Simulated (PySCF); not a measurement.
```json
{"atom": "N", "x (Å)": "1.3816", "y (Å)": "-1.9107", "z (Å)": "0.6694"}
{"atom": "Si", "x (Å)": "1.0572", "y (Å)": "-0.2282", "z (Å)": "0.4853"}
{"atom": "C", "x (Å)": "2.0686", "y (Å)": "0.2825", "z (Å)": "-1.0437"}
{"atom": "O", "x (Å)": "1.6216", "y (Å)": "0.9956", "z (Å)": "-1.9073"}
{"atom": "N", "x (Å)": "-0.5495", "y (Å)": "0.2934", "z (Å)": "0.1279"}
{"atom": "Si", "x (Å)": "-1.8729", "y (Å)": "-0.2676", "z (Å)": "1.1120"}
{"atom": "Si", "x (Å)": "-0.8833", "y (Å)": "1.4535", "z (Å)": "-1.1695"}
{"atom": "H", "x (Å)": "1.0108", "y (Å)": "-2.3699", "z (Å)": "1.4852"}
{"atom": "H", "x (Å)": "1.2876", "y (Å)": "-2.5226", "z (Å)": "-0.1267"}
{"atom": "H", "x (Å)": "1.6164", "y (Å)": "0.4106", "z (Å)": "1.6799"}
{"atom": "H", "x (Å)": "3.1127", "y (Å)": "-0.0756", "z (Å)": "-1.1367"}
{"atom": "H", "x (Å)": "-2.4916", "y (Å)": "0.8585", "z (Å)": "1.8106"}
{"atom": "H", "x (Å)": "-1.3077", "y (Å)": "-1.2019", "z (Å)": "2.0913"}
{"atom": "H", "x (Å)": "-2.8428", "y (Å)": "-0.9654", "z (Å)": "0.2661"}
{"atom": "H", "x (Å)": "-0.8517", "y (Å)": "0.7792", "z (Å)": "-2.4630"}
{"atom": "H", "x (Å)": "-2.2867", "y (Å)": "1.8293", "z (Å)": "-0.9209"}
{"atom": "H", "x (Å)": "-0.0773", "y (Å)": "2.6514", "z (Å)": "-0.9700"}
```

Geometry: GFN2-xTB.

All numbers below come from PySCF 2.14.0, CAM-B3LYP/def2-SVPD, SCF density, gas phase.

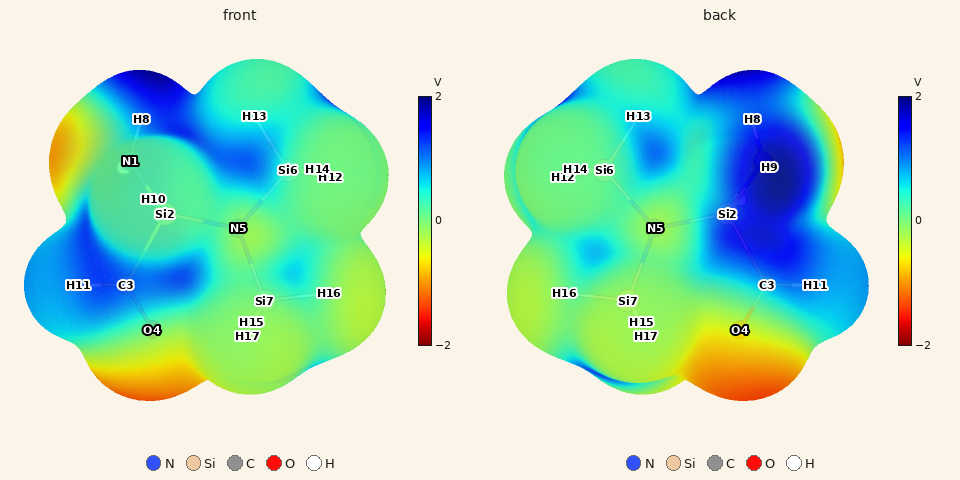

CH10N2OSi3. The molecular electrostatic potential painted on the density surface at 0.002 e/bohr³, seen from the front and from behind; red is negative and blue positive.

Q: Where is the surface potential most negative and most positive?

A: The most negative region (about −1.3 V) lies over O4, the most positive (about +1.9 V) over H8 and H9. O4 is a likely acceptor of a hydrogen bond.

Run time: the TDDFT CAM-B3LYP/def2-SVPD run behind this (17 atoms in its input) took 1.9 min (wall time) on one thread of Arm Neoverse N1, with a peak memory of 1 GiB. The host was shared with other jobs.
